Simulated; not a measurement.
# Calculations on CH$_{6}$BF

Part 1: Relaxation

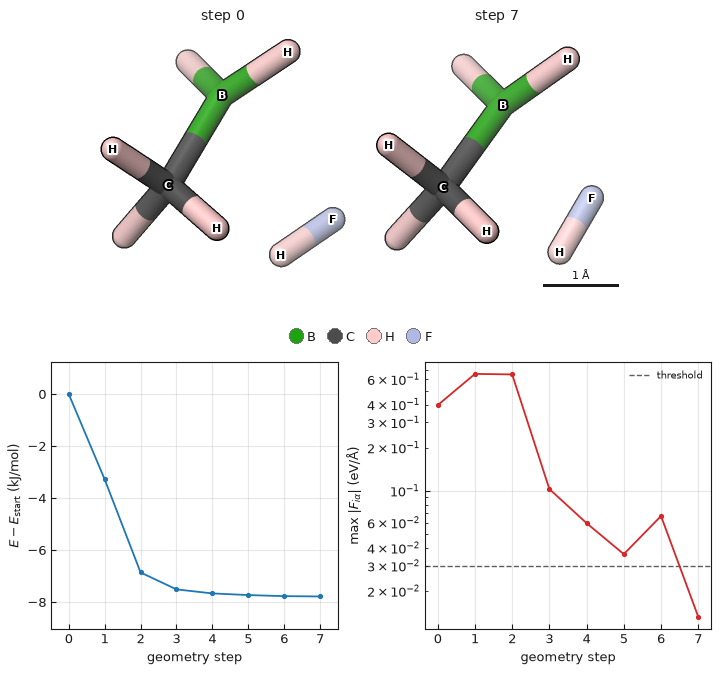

First and last geometry of a relaxation of CH$_{6}$BF, with the history of the run. The picture is a stick view, seen from a free direction.

The run was meant to prepare an end point of a later path (reaction) calculation, from a guessed geometry; whether the relaxed structure still is that end point isn't judged here.

The calculation used RKS PBE/def2-SVP.

Input file:
```yaml
crystal:
  periodic: [false, false, false]
  atoms:
    - { symbol: B, position_ang: [0.019087, 0.153162, 0.247811] }
    - { symbol: C, position_ang: [0.02265, 0.209536, 1.835438] }
    - { symbol: H, position_ang: [-0.927088, -0.058773, 2.342681] }
    - { symbol: H, position_ang: [0.876825, -0.320961, 2.3064] }
    - { symbol: H, position_ang: [0.193, 1.286759, 2.071991] }
    - { symbol: H, position_ang: [1.072192, 0.125057, -0.354648] }
    - { symbol: H, position_ang: [-1.015137, 0.323833, -0.368536] }
    - { symbol: F, position_ang: [-0.224966, -2.342714, 0.414491] }
    - { symbol: H, position_ang: [-0.373064, -1.993298, 1.264472] }
basis:
  gaussian: { orbitals: def2-SVP }
hamiltonian:
  xc: pbe
relax:
  f_tol: 0.03
  max_steps: 50
output:
  orbitals: {}
```

Run as
```bash
dft run input.yaml --threads 1 --pin off --max-ram 2048MiB --backend cpu --events-out ev --progress --plain --runs-dir out
```

### What do the curves and the structures tell?

It converged. After 7 geometry steps the energy has fallen by 7.78 kJ/mol. Largest force component: 0.4 eV/Å at the start, 0.013 eV/Å at the end. The largest move after the best rigid fit is that of F8, 0.36 Å. By element the largest moves are F 0.36 Å, B 0.17 Å, H 0.13 Å, C 0.03 Å. Some distances before and after: B1–F8 2.513 → 2.002 Å, F8–H9 0.931 → 0.943 Å, B1–H6 1.214 → 1.219 Å.

```csv
step,"E − E(0), kJ/mol","largest force component, eV/Å"
0,0.00,0.3964
1,-3.28,0.6548
2,-6.86,0.6493
3,-7.51,0.1029
4,-7.66,0.0595
5,-7.73,0.0361
6,-7.77,0.0667
7,-7.78,0.0132
```

Limits of the set-up: the start holds two separate molecules, 2.3 Å apart at their closest, whose relative position is a soft coordinate and is computed without a dispersion correction.

Part 2: Relaxation

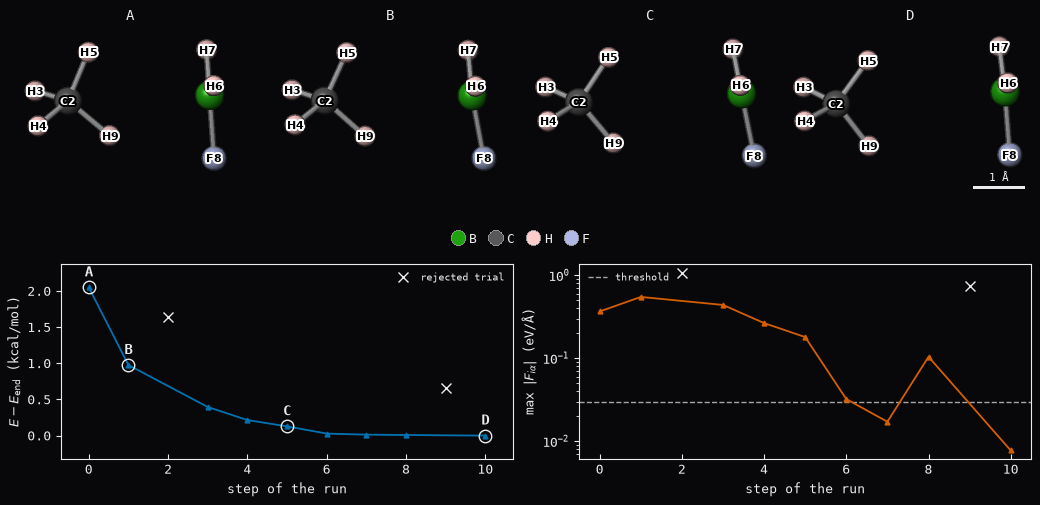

Frames of a relaxation of CH6BF, marked on the history of the run. The picture is a ball-and-stick view, seen at a tilt.

The run was meant to prepare an end point of a later path (reaction) calculation, from a guessed geometry; whether the relaxed structure still is that end point isn't judged here.

Computed with an electronic-structure code, RKS PBE/def2-SVP. (no spin polarisation; force threshold 0.03 eV/Å; at most 50 steps)

Question: Describe the path.

Answer: The energy falls by 2.05 kcal/mol in 8 accepted moves (10 points after the start). Largest force component: 0.37 eV/Å at the start, 0.0077 eV/Å at the end. The line search rejected the trial steps at points 2, 9 of the run, counted from 0. The forces were under the threshold at step 7 (counted from 0), but the run went on from there. The largest move after the best rigid fit is that of an H atom, 0.46 Å. By element the largest moves are H 0.46 Å, F 0.32 Å, B 0.31 Å, C 0.24 Å. Among the contacts that change: C–H 1.112 → 1.106 Å. From step 0 to 1: the F atom moves most (0.20 Å), energy −1.07 kcal/mol. From step 1 to 5: an H atom moves most (0.27 Å), energy −0.85 kcal/mol. From step 5 to 10: an H atom moves most (0.15 Å), energy −0.13 kcal/mol.

```tsv
step	E − E(0), kcal/mol	largest force component, eV/Å	note
0	0.00	0.3661	
1	-1.07	0.5479	
2	-0.41	1.0753	rejected
3	-1.65	0.4387	
4	-1.83	0.2651	
5	-1.92	0.1797	
6	-2.02	0.0321	
7	-2.04	0.0171	
8	-2.04	0.1041	
9	-1.39	0.7502	rejected
10	-2.05	0.0077
```

Part 3: Path

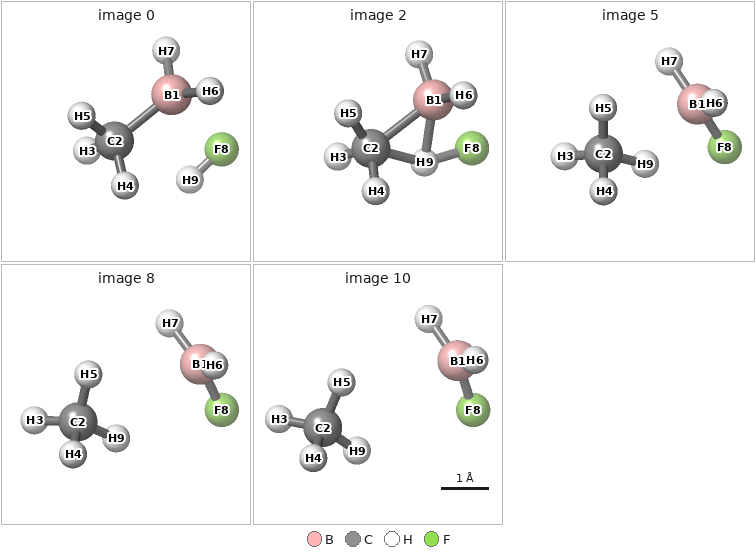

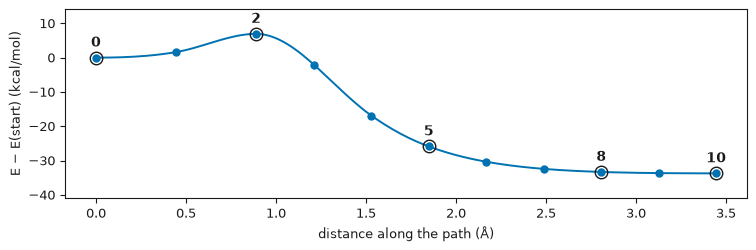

NEB run on CH6BF. Images are numbered from 0 (start) to 10 (end). A ball-and-stick model, seen at a tilt.

Method: RKS PBE/def2-SVP. Run with 9 movable images; climbing image; force threshold 0.03 eV/Å; iteration limit 60; starting path through a guess of the saddle point.

### Describe the mechanism and the energy profile.

The highest point, image 2, lies 6.9 kcal/mol above the start and 40.7 kcal/mol above the end; the end is at −33.7 kcal/mol relative to the start. Breaking: B1–C2 (1.59 → 1.71 at the top → 3.35 Å), F8–H9 (0.94 → 1.14 at the top → 2.80 Å). Forming: B1–F8 (2.00 → 1.67 at the top → 1.33 Å), C2–H9 (2.27 → 1.43 at the top → 1.11 Å). The band converged in 22 iterations. The largest component of the band force went from 7.4 to 0.0091 eV/Å. The climbing image converged on the top of the path. Its vibrational analysis gives one imaginary mode (890i cm⁻¹), as a transition state must have.

Wall times: PBE/def2-SVP relaxation (2 runs, 9 atoms), 7.4 to 9.4 s each; PBE/def2-SVP vibrational analysis, 27 s; PBE/def2-SVP path search (9 atoms), 2.6 min. They ran on one thread of Intel Xeon 6975P-C (Granite Rapids). The times give a sense of scale, and aren't a controlled comparison. The hosts were shared, and the program was a development build.
